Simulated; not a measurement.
# Cl on Ni(111): change of the work function, part 2 of 4

How does Cl on the fcc site change the work function of Ni(111) as the layer fills?

Plane-wave DFT, PBE, built-in PAW.

So far, work function, upper face (eV): step 2 (the clean slab) 5.07.

### Step 3. Adsorbate added, k-mesh 4×4×1, coverage 0.111 ML

System of this step: Cl/Ni(111). The cell holds 37 atoms: 36 Ni and 1 Cl. Its edges and angles: a = 7.467 Å, b = 7.467 Å, c = 25.894 Å, α = 90.0°, β = 90.0°, γ = 60.0°. Vacuum lies along c.

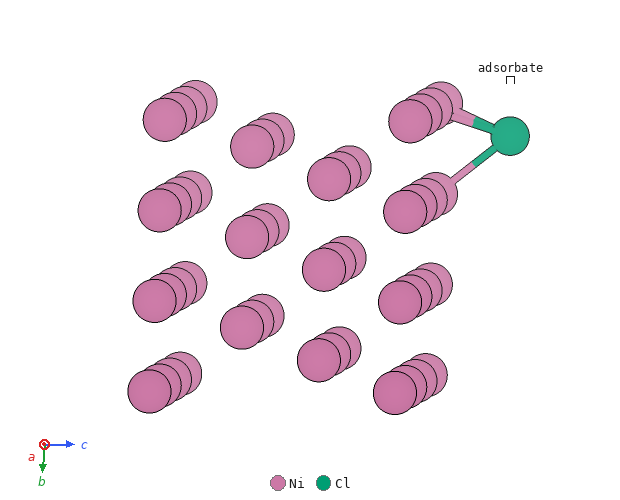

The cell of this step (nickel pink, chlorine teal). Bonds to atoms that aren't drawn are left out. Some periodic images of atoms are drawn too.

The clean slab as it ended is repeated in the plane and the adsorbate is set on one face; the cell's size fixes the coverage, and the k-mesh shrinks with it to keep the sampling density about even. Adsorbate and upper layers relax, since the dipole depends on the height.

Contents of input.yaml:

```yaml
crystal:
  lattice:
    - [7.4670476093, 0.0, 0.0]
    - [3.7335238046, 6.4666529209, 0.0]
    - [0.0, 0.0, 25.8942461607]
  atoms:
    - { symbol: Ni, position: [0.0, 0.0, 0.3475675617], spin: 0.7 }
    - { symbol: Ni, position: [0.1111111111, 0.1111111111, 0.4260511342], spin: 0.72 }
    - { symbol: Ni, position: [0.2222222222, 0.2222222222, 0.5042736981], spin: 0.72 }
    - { symbol: Ni, position: [0.0, 0.0, 0.5817109384], spin: 0.7 }
    - { symbol: Ni, position: [0.0, 0.3333333333, 0.3475675617], spin: 0.7 }
    - { symbol: Ni, position: [0.1111111111, 0.4444444444, 0.4260511342], spin: 0.72 }
    - { symbol: Ni, position: [0.2222222222, 0.5555555556, 0.5042736981], spin: 0.72 }
    - { symbol: Ni, position: [0.0, 0.3333333333, 0.5817109384], spin: 0.7 }
    - { symbol: Ni, position: [0.0, 0.6666666667, 0.3475675617], spin: 0.7 }
    - { symbol: Ni, position: [0.1111111111, 0.7777777778, 0.4260511342], spin: 0.72 }
    - { symbol: Ni, position: [0.2222222222, 0.8888888889, 0.5042736981], spin: 0.72 }
    - { symbol: Ni, position: [0.0, 0.6666666667, 0.5817109384], spin: 0.7 }
    - { symbol: Ni, position: [0.3333333333, 0.0, 0.3475675617], spin: 0.7 }
    - { symbol: Ni, position: [0.4444444444, 0.1111111111, 0.4260511342], spin: 0.72 }
    - { symbol: Ni, position: [0.5555555556, 0.2222222222, 0.5042736981], spin: 0.72 }
    - { symbol: Ni, position: [0.3333333333, 0.0, 0.5817109384], spin: 0.7 }
    - { symbol: Ni, position: [0.3333333333, 0.3333333333, 0.3475675617], spin: 0.7 }
    - { symbol: Ni, position: [0.4444444444, 0.4444444444, 0.4260511342], spin: 0.72 }
    - { symbol: Ni, position: [0.5555555556, 0.5555555556, 0.5042736981], spin: 0.72 }
    - { symbol: Ni, position: [0.3333333333, 0.3333333333, 0.5817109384], spin: 0.7 }
    - { symbol: Ni, position: [0.3333333333, 0.6666666667, 0.3475675617], spin: 0.7 }
    - { symbol: Ni, position: [0.4444444444, 0.7777777778, 0.4260511342], spin: 0.72 }
    - { symbol: Ni, position: [0.5555555556, 0.8888888889, 0.5042736981], spin: 0.72 }
    - { symbol: Ni, position: [0.3333333333, 0.6666666667, 0.5817109384], spin: 0.7 }
    - { symbol: Ni, position: [0.6666666667, 0.0, 0.3475675617], spin: 0.7 }
    - { symbol: Ni, position: [0.7777777778, 0.1111111111, 0.4260511342], spin: 0.72 }
    - { symbol: Ni, position: [0.8888888889, 0.2222222222, 0.5042736981], spin: 0.72 }
    - { symbol: Ni, position: [0.6666666667, 0.0, 0.5817109384], spin: 0.7 }
    - { symbol: Ni, position: [0.6666666667, 0.3333333333, 0.3475675617], spin: 0.7 }
    - { symbol: Ni, position: [0.7777777778, 0.4444444444, 0.4260511342], spin: 0.72 }
    - { symbol: Ni, position: [0.8888888889, 0.5555555556, 0.5042736981], spin: 0.72 }
    - { symbol: Ni, position: [0.6666666667, 0.3333333333, 0.5817109384], spin: 0.7 }
    - { symbol: Ni, position: [0.6666666667, 0.6666666667, 0.3475675617], spin: 0.7 }
    - { symbol: Ni, position: [0.7777777778, 0.7777777778, 0.4260511342], spin: 0.72 }
    - { symbol: Ni, position: [0.8888888889, 0.8888888889, 0.5042736981], spin: 0.72 }
    - { symbol: Ni, position: [0.6666666667, 0.6666666667, 0.5817109384], spin: 0.7 }
    - { symbol: Cl, position: [0.1111111111, 0.1111111111, 0.6524324383] }
magnetization:
  spin_polarized: true
kpoints:
  mp_grid: { grid: [4, 4, 1] }
hamiltonian:
  xc: pbe
scf:
  occupations: { method: fermi_dirac, width: 0.1 }
  convergence: { dr2_threshold: 1.0e-08 }
efield:
  axis: 3
  dipole_correction: true
  ramp_position: 0.97
  ramp_width: 0.06
relax:
  f_tol: 0.02
  max_steps: 60
  constraints:
    - { sites: [0, 1, 4, 5, 8, 9, 12, 13, 16, 17, 20, 21, 24, 25, 28, 29, 32, 33] }
output:
  write_potential: true
  write_density: true
  volumetric_format: npy
```

The run is started by

```sh
$ dft run input.yaml --threads 4 --pin off --max-ram 16384MiB --backend cpu --events-out ev --progress --plain --runs-dir out
```

Numbers of over 12 decimals in the logs are rounded to 6 here.

Output:

```text
[...]
Crystal: 37 atoms, lattice volume = 1250.350 Å³
Basis set: ecut = 420 eV, 24399 PW (Γ), exchange–correlation on 100×100×360 points (8 copies of the dense FFT grid, shifted against one another)
Bands: 409, of which v1, the nominal top of the filled ones, is band 328 counted from 1 (327 counted from 0)
Symmetry: 6 space group operations
k-points: 4 of 16 (time reversal used)
[...]
Starting moments: Σ|m| = 25.56 μB on 36 of 37 sites
[...]
SCF iter   1: F=—  HF=-211266.801929 eV  |F-HF|=—  |Δ(HF+E_count)|=         —  Δρ=2.82e-2 (↑1.11e-2 ↓2.82e-2)  dr2=2.90e1  dr2_m=2.36e0  M=27.022 μB ∫|m|=28.508 μB  β_m=1.00  ethr=3.10e-3  p=-0.000 e·Å  D=-3.21e-7 V/Å  ΔV_dip=0.00 eV  dr2_dipole=4.26e-1  V_vac-E_F(+/−)=7.21/7.21 eV  ⟨swp⟩=8.2  Hψ=15529  notcnv=0  defer=337
[...]
SCF iter  19: F=-211300.666493 eV  HF=-211300.666493 eV  |F-HF|=5.01e-9  |Δ(HF+E_count)|=  6.98e-10  Δρ=3.38e-7 (↑1.57e-7 ↓3.38e-7)  dr2=1.75e-9  dr2_m=1.37e-10  M=24.024 μB ∫|m|=27.625 μB  ethr=1.00e-12  p=0.009 e·Å  D=1.24e-3 V/Å  ΔV_dip=-0.03 eV  dr2_dipole=1.51e-11  V_vac-E_F(+/−)=5.05/5.08 eV  ⟨swp⟩=6.0  Hψ=19904  notcnv=0
SCF 1 converged in 19 iterations: F = -211300.666493 eV  dr2 = 1.75e-9
[...]
relax step   1: F+E_penalty+E_count = -211300.66649294 eV  Δ(F+E_penalty+E_count) = +0.000e0 eV  max|allowed force component| = 4.378e-1 eV/Å  Δτ_max = 0.0000 Å  (19 SCF iters, accepted)
[...]
SCF iter  13: F=-211300.706435 eV  HF=-211300.706435 eV  |F-HF|=3.23e-9  |Δ(HF+E_count)|=   1.75e-9  Δρ=3.79e-7 (↑8.86e-8 ↓3.79e-7)  dr2=4.46e-9  dr2_m=3.09e-10  M=24.017 μB ∫|m|=27.617 μB  ethr=1.00e-12  p=0.010 e·Å  D=1.48e-3 V/Å  ΔV_dip=-0.04 eV  dr2_dipole=6.79e-10  V_vac-E_F(+/−)=5.04/5.08 eV  ⟨swp⟩=6.1  Hψ=19842  notcnv=0
SCF 2 converged in 13 iterations: F = -211300.706435 eV  dr2 = 4.46e-9
relax step   2: F+E_penalty+E_count = -211300.70643546 eV  Δ(F+E_penalty+E_count) = -3.994e-2 eV  max|allowed force component| = 2.879e-1 eV/Å  Δτ_max = 0.0198 Å  (13 SCF iters, accepted)
SCF iter   1: F=—  HF=-211300.755025 eV  |F-HF|=—  |Δ(HF+E_count)|=         —  Δρ=1.61e-3 (↑1.10e-3 ↓1.61e-3)  dr2=5.66e-2  dr2_m=7.40e-3  M=24.009 μB ∫|m|=27.602 μB  β_m=1.00  ethr=8.62e-5  p=0.010 e·Å  D=1.48e-3 V/Å  ΔV_dip=-0.04 eV  dr2_dipole=2.99e-3  V_vac-E_F(+/−)=5.04/5.07 eV  ⟨swp⟩=4.6  Hψ=7746  notcnv=0  defer=388
[...]
SCF iter  14: F=-211300.747282 eV  HF=-211300.747282 eV  |F-HF|=8.32e-9  |Δ(HF+E_count)|=   9.43e-9  Δρ=5.58e-7 (↑3.34e-7 ↓5.58e-7)  dr2=7.44e-9  dr2_m=4.00e-10  M=23.983 μB ∫|m|=27.578 μB  ethr=1.27e-12  p=0.018 e·Å  D=2.67e-3 V/Å  ΔV_dip=-0.07 eV  dr2_dipole=4.71e-11  V_vac-E_F(+/−)=5.01/5.08 eV  ⟨swp⟩=6.4  Hψ=20308  notcnv=0
SCF 3 converged in 14 iterations: F = -211300.747282 eV  dr2 = 7.44e-9
relax step   3: F+E_penalty+E_count = -211300.74728237 eV  Δ(F+E_penalty+E_count) = -4.085e-2 eV  max|allowed force component| = 5.247e-2 eV/Å  Δτ_max = 0.0464 Å  (14 SCF iters, accepted)
SCF iter   1: F=—  HF=-211300.748149 eV  |F-HF|=—  |Δ(HF+E_count)|=         —  Δρ=1.38e-4 (↑1.07e-4 ↓1.38e-4)  dr2=5.62e-4  dr2_m=6.07e-5  M=23.974 μB ∫|m|=27.569 μB  β_m=1.00  ethr=7.06e-7  p=0.018 e·Å  D=2.67e-3 V/Å  ΔV_dip=-0.07 eV  dr2_dipole=1.76e-5  V_vac-E_F(+/−)=5.01/5.08 eV  ⟨swp⟩=3.5  Hψ=6554  notcnv=0  defer=390
[...]
SCF iter  11: F=-211300.747652 eV  HF=-211300.747652 eV  |F-HF|=3.35e-9  |Δ(HF+E_count)|=   4.05e-9  Δρ=4.83e-7 (↑1.42e-7 ↓4.83e-7)  dr2=5.02e-9  dr2_m=4.84e-10  M=23.974 μB ∫|m|=27.569 μB  ethr=1.00e-12  p=0.021 e·Å  D=2.97e-3 V/Å  ΔV_dip=-0.08 eV  dr2_dipole=5.68e-10  V_vac-E_F(+/−)=5.00/5.08 eV  ⟨swp⟩=6.1  Hψ=20594  notcnv=0
SCF 4 converged in 11 iterations: F = -211300.747652 eV  dr2 = 5.02e-9
relax step   4: F+E_penalty+E_count = -211300.74765172 eV  Δ(F+E_penalty+E_count) = -3.694e-4 eV  max|allowed force component| = 3.054e-3 eV/Å  Δτ_max = 0.0058 Å  (11 SCF iters, accepted)
NSCF: frozen V_eff on 4 k-points
[...]
SCF converged after 11 iterations
Magnetization: 23.9737 μB (339.4868 up, 315.5132 down)
Absolute magnetization: 27.5967 μB (∫|ρ↑−ρ↓|, with the PAW one-centre terms)
[...]
Per-site moments (μB) at R_I (Å): [(0.696290, 1.026719), (0.718039, 1.023668), (0.726423, 1.017068), (0.636950, 0.942786), (0.696290, 1.026719), (0.722768, 1.019979), (0.711277, 1.011029), (0.636950, 0.942786), (0.707899, 1.026719), (0.722768, 1.019979), (0.726423, 1.017068), (0.741769, 1.010146), (0.696290, 1.026719), (0.722768, 1.019979), (0.711277, 1.011029), (0.636950, 0.942786), (0.698047, 1.026719), (0.717238,  [...]
Free energy (F): -211300.747652 eV
[...]
Internal energy: -211298.634157 eV  (E = F + TS)
E sigma→0 (E₀):  -211299.690904 eV
Entropy (-TS):   -2.113495 eV (-57.121 meV/atom)
Fermi energy:    2.458430 eV
Dipole field:    D = 0.002985 V/Å  (p = 0.020625 e·Å, saw-weighted, corrected)
Work function:   Φ+ = 5.0033 eV   Φ− = 5.0806 eV
[...]
--- Forces (eV/Å), atoms counted from 1 ---
  atom   1  Ni     0.00560318     0.00323500     0.13683448
  atom   2  Ni    -0.00000000     0.00000000    -0.14813105
  atom   3  Ni    -0.00197660    -0.00114119     0.00057294
  atom   4  Ni    -0.00077724    -0.00044874    -0.00144756
  atom   5  Ni     0.00000000    -0.00646999     0.13683448
  atom   6  Ni    -0.03484704     0.01243630    -0.13494185
  atom   7  Ni     0.00090203    -0.00052079     0.00305380
  atom   8  Ni    -0.00000000     0.00089748    -0.00144756
  atom   9  Ni     0.01572021    -0.00907607     0.15532109
  atom  10  Ni    -0.02819367     0.02396027    -0.13494185
  atom  11  Ni    -0.00000000     0.00228239     0.00057294
  atom  12  Ni     0.00131478    -0.00075909    -0.00150094
  atom  13  Ni    -0.00560318     0.00323500     0.13683448
  atom  14  Ni    -0.00665337    -0.03639657    -0.13494185
  atom  15  Ni    -0.00000000     0.00104157     0.00305380
  atom  16  Ni     0.00077724    -0.00044874    -0.00144756
  atom  17  Ni     0.00080832     0.00046668     0.13837692
  atom  18  Ni    -0.00000000     0.00000000    -0.20908557
  atom  19  Ni    -0.00090203    -0.00052079     0.00305380
  atom  20  Ni     0.00025970     0.00014994    -0.00151360
  atom  21  Ni     0.00000000    -0.00093337     0.13837692
  atom  22  Ni     0.02819367     0.02396027    -0.13494185
  atom  23  Ni    -0.00021784     0.00012577    -0.00016298
  atom  24  Ni     0.00000000    -0.00029988    -0.00151360
  atom  25  Ni    -0.00000000     0.01815214     0.15532109
  atom  26  Ni     0.00665337    -0.03639657    -0.13494185
  atom  27  Ni     0.00197660    -0.00114119     0.00057294
  atom  28  Ni    -0.00000000     0.00151817    -0.00150094
  atom  29  Ni    -0.00080832     0.00046668     0.13837692
  atom  30  Ni     0.03484704     0.01243630    -0.13494185
  atom  31  Ni     0.00000000    -0.00025154    -0.00016298
  atom  32  Ni    -0.00025970     0.00014994    -0.00151360
  atom  33  Ni    -0.01572021    -0.00907607     0.15532109
  atom  34  Ni    -0.00000000     0.00000000    -0.11889049
  atom  35  Ni     0.00021784     0.00012577    -0.00016298
  atom  36  Ni    -0.00131478    -0.00075909    -0.00150094
  atom  37  Cl     0.00000000    -0.00000000    -0.00288003
  max |Σ_I F_I| component: 3.57e-5 eV/Å
--- Band table (eV; the first three rows and the last of 8) ---
  k-point 0 ↑: bands = [... 324 lower, 1.6668, 1.6689, 1.6856, 1.6939, 1.6943, 1.6943, 1.6959, 1.6959, ... 77 higher]
  k-point 1 ↑: bands = [... 324 lower, 1.7669, 1.7727, 1.7776, 1.8120, 1.8130, 1.8212, 1.8313, 1.8319, ... 77 higher]
  k-point 2 ↑: bands = [... 324 lower, 1.8219, 1.8269, 1.8365, 1.8388, 1.8507, 1.8907, 1.8936, 1.9010, ... 77 higher]
  k-point 3 ↓: bands = [... 324 lower, 2.6224, 2.6637, 2.6747, 2.6773, 2.6933, 2.7048, 2.7328, 2.7600, ... 77 higher]
--- Relaxed structure (4 steps of the walk, 4 accepted, 0 SCFs on fresh bases) ---
  F+E_penalty+E_count = -211300.74765172 eV   max|allowed force component| = 3.054e-3 eV/Å
  atoms:
    - { symbol: Ni, position: [1.1111113280699718e-11, 1.111111328069972e-11, 0.3475675617] }
    - { symbol: Ni, position: [0.111111, 0.111111, 0.426051] }
    - { symbol: Ni, position: [0.221700, 0.221700, 0.504369] }
    - { symbol: Ni, position: [-0.00355567, -0.00355567, 0.583726] }
    - { symbol: Ni, position: [1.1111084274872951e-11, 0.333333, 0.3475675617] }
    - { symbol: Ni, position: [0.111111, 0.444444, 0.426051] }
    - { symbol: Ni, position: [0.221765, 0.555784, 0.503801] }
    - { symbol: Ni, position: [-0.00355567, 0.340445, 0.583726] }
    - { symbol: Ni, position: [-2.2222224060897133e-11, 0.666667, 0.3475675617] }
    - { symbol: Ni, position: [0.111111, 0.777778, 0.426051] }
    - { symbol: Ni, position: [0.221700, 0.889933, 0.504369] }
    - { symbol: Ni, position: [-0.000287231, 0.666810, 0.581211] }
    - { symbol: Ni, position: [0.333333, 1.111111328069972e-11, 0.3475675617] }
    - { symbol: Ni, position: [0.444444, 0.111111, 0.426051] }
    - { symbol: Ni, position: [0.555784, 0.221765, 0.503801] }
    - { symbol: Ni, position: [0.340445, -0.00355567, 0.583726] }
    - { symbol: Ni, position: [0.333333, 0.333333, 0.3475675617] }
    - { symbol: Ni, position: [0.444444, 0.444444, 0.426051] }
    - { symbol: Ni, position: [0.555784, 0.555784, 0.503801] }
    - { symbol: Ni, position: [0.335395, 0.335395, 0.580802] }
    - { symbol: Ni, position: [0.333333, 0.666667, 0.3475675617] }
    - { symbol: Ni, position: [0.444444, 0.777778, 0.426051] }
    - { symbol: Ni, position: [0.553223, 0.890055, 0.504823] }
    - { symbol: Ni, position: [0.335395, 0.662544, 0.580802] }
    - { symbol: Ni, position: [0.666667, -2.22222043069289e-11, 0.3475675617] }
    - { symbol: Ni, position: [0.777778, 0.111111, 0.426051] }
    - { symbol: Ni, position: [0.889933, 0.221700, 0.504369] }
    - { symbol: Ni, position: [0.666810, -0.000287231, 0.581211] }
    - { symbol: Ni, position: [0.666667, 0.333333, 0.3475675617] }
    - { symbol: Ni, position: [0.777778, 0.444444, 0.426051] }
    - { symbol: Ni, position: [0.890055, 0.553223, 0.504823] }
    - { symbol: Ni, position: [0.662544, 0.335395, 0.580802] }
    - { symbol: Ni, position: [0.666667, 0.666667, 0.3475675617] }
    - { symbol: Ni, position: [0.777778, 0.777778, 0.426051] }
    - { symbol: Ni, position: [0.890055, 0.890055, 0.504823] }
    - { symbol: Ni, position: [0.666810, 0.666810, 0.581211] }
    - { symbol: Cl, position: [0.111111, 0.111111, 0.650886] }
```

The job ended after 21 min (4 threads of Arm Neoverse V1, shared host; peak memory 9.9 GiB; 80 min of CPU time).

Step by step:

```
step  energy less that of the first step (eV)  largest force component (eV/Å)
   1                                   0.0000                          0.4378
   2                                  -0.0399                          0.2879
   3                                  -0.0808                          0.0525
   4                                  -0.0812                          0.0031
```

The run keeps the 6 symmetry operations that it works with, so distortions that break them were not tested.

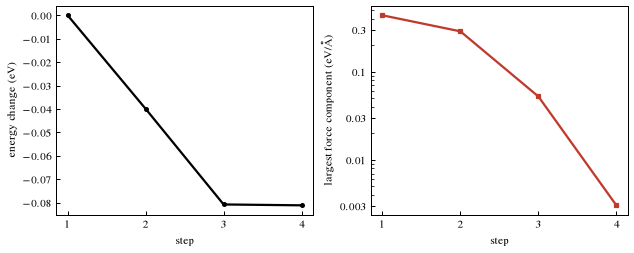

Energy and largest force along the relaxation.

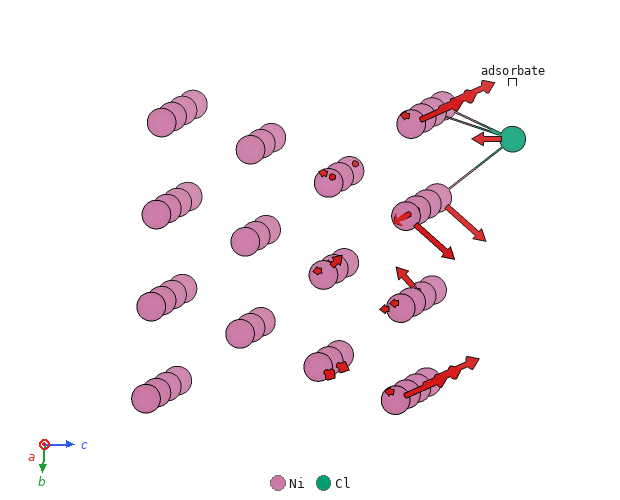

Displacements in the relaxation, exaggerated; the longest in the cell stands for 0.07 Å. Bonds to atoms that aren't drawn are left out. Some periodic images of atoms are drawn too.

The atoms that moved most (Å):

```
atom      dx      dy      dz  length
 Ni4  -0.040  -0.023   0.052   0.070
Ni16   0.040  -0.023   0.052   0.070
 Ni8   0.000   0.046   0.052   0.070
Cl37   0.000   0.000  -0.040   0.040
Ni24   0.000  -0.027  -0.024   0.036
Ni32  -0.023   0.013  -0.024   0.036
Ni20   0.023   0.013  -0.024   0.036
Ni35   0.013   0.008   0.014   0.021
```

Final coordinates:

```
Ni Cl
1.0
     7.46705    0.00000    0.00000
     3.73352    6.46665    0.00000
     0.00000    0.00000   25.89425
Ni Cl
36 1
Direct
  0.00000 0.00000 0.34757
  0.11111 0.11111 0.42605
  0.22170 0.22170 0.50437
  0.99644 0.99644 0.58373
  0.00000 0.33333 0.34757
  0.11111 0.44444 0.42605
  0.22176 0.55578 0.50380
  0.99644 0.34044 0.58373
  0.00000 0.66667 0.34757
  0.11111 0.77778 0.42605
  0.22170 0.88993 0.50437
  0.99971 0.66681 0.58121
  0.33333 0.00000 0.34757
  0.44444 0.11111 0.42605
  0.55578 0.22176 0.50380
  0.34044 0.99644 0.58373
  0.33333 0.33333 0.34757
  0.44444 0.44444 0.42605
  0.55578 0.55578 0.50380
  0.33539 0.33539 0.58080
  0.33333 0.66667 0.34757
  0.44444 0.77778 0.42605
  0.55322 0.89006 0.50482
  0.33539 0.66254 0.58080
  0.66667 0.00000 0.34757
  0.77778 0.11111 0.42605
  0.88993 0.22170 0.50437
  0.66681 0.99971 0.58121
  0.66667 0.33333 0.34757
  0.77778 0.44444 0.42605
  0.89006 0.55322 0.50482
  0.66254 0.33539 0.58080
  0.66667 0.66667 0.34757
  0.77778 0.77778 0.42605
  0.89006 0.89006 0.50482
  0.66681 0.66681 0.58121
  0.11111 0.11111 0.65089
```

Numbers from this step:

| Quantity | Value |
| --- | --- |
| energy at zero smearing | -211299.6909 eV |
| total moment | 23.97 μB |
| work function, upper face | 5.003 eV |
| work function, lower face | 5.081 eV |
| dipole along the normal | 0.02062 e·Å |
| step between the vacuum levels | -0.07732 eV |

Running mean over 2.032 Å of the planar mean; the ramp of the sawtooth is left out. The electron's electrostatic potential energy less the Fermi level by z:

```
z (Å)  electron's electrostatic potential energy less the Fermi level (eV)
    4                                                                 5.08
    6                                                                 5.03
    8                                                                -3.18
   10                                                                -10.3
   12                                                                -10.5
   14                                                                -10.6
   16                                                                -5.04
   18                                                                 4.34
   20                                                                 5.00
   22                                                                 5.00
```

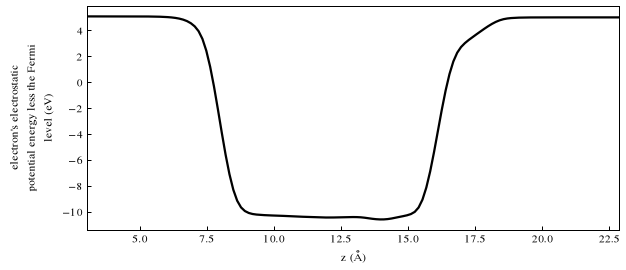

Electron's electrostatic potential energy less the Fermi level against z.

Site moment by element, in μB:

```
element  atoms   mean  spread (r.m.s.)  least  largest
     Ni     36  0.706            0.026  0.637    0.742
     Cl      1  0.057            0.000  0.057    0.057
```

The atoms farthest from the mean of their element:

```
atom          x, y, z (Å)  site moment (μB)
 Ni4  -0.04, -0.02, 15.12             0.637
Ni16   2.53, -0.02, 15.12             0.637
 Ni8    1.24, 2.20, 15.12             0.637
Ni34    8.71, 5.03, 11.03             0.665
Ni36    7.47, 4.31, 15.05             0.742
Ni28    4.98, 0.00, 15.05             0.742
Ni12    2.49, 4.31, 15.05             0.742
Ni27    7.47, 1.43, 13.06             0.726
```

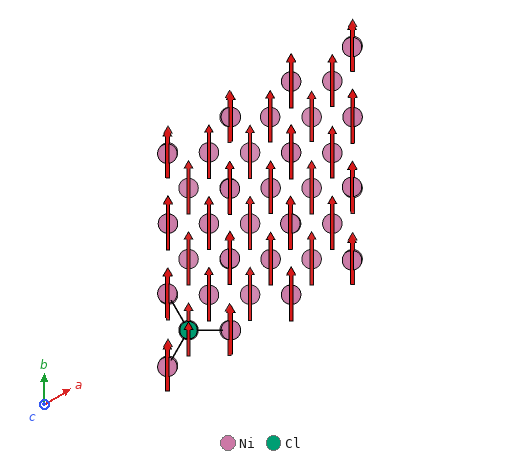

Site moment as arrows, the longest 0.742 μB. Up and down stand for the sign. Arrows give size and sign along the axis of quantisation, drawn up and down the page. Each arrow also spans its atom, so small moments look longer than they are. Bonds to atoms that aren't drawn are left out. Some periodic images of atoms are drawn too.

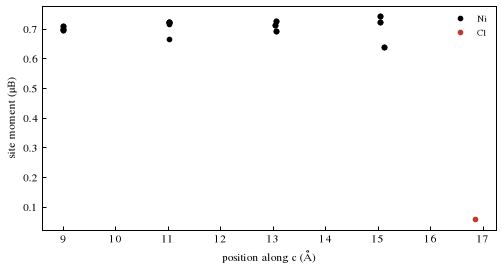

Site moment along the cell.

The relaxation took 4 steps and lowered the energy by 0.081 eV; the largest force on the free atoms ends at 0.0031 eV/Å.

The covered face has 5.00 eV, -0.07 eV against the clean one; the bare back face has moved by -0.00 eV, a measure of how thin the slab is.

(Continued in part 3 of 4.)

[Logs are printed without paths, hosts, clocks, repeated set-up lines and the standing remarks that a program may print on its own settings, such as how far it seeks lower states.]

[Hosts, paths, dates, database ids (printed as entryN), source tags and the programs' standing remarks are cut or masked in the printed files.]

[Maps of the electrostatic potential energy from the program leave out the sawtooth potential of an applied field or a dipole correction, so their vacuum need not be flat; planar profiles and work functions include it.]
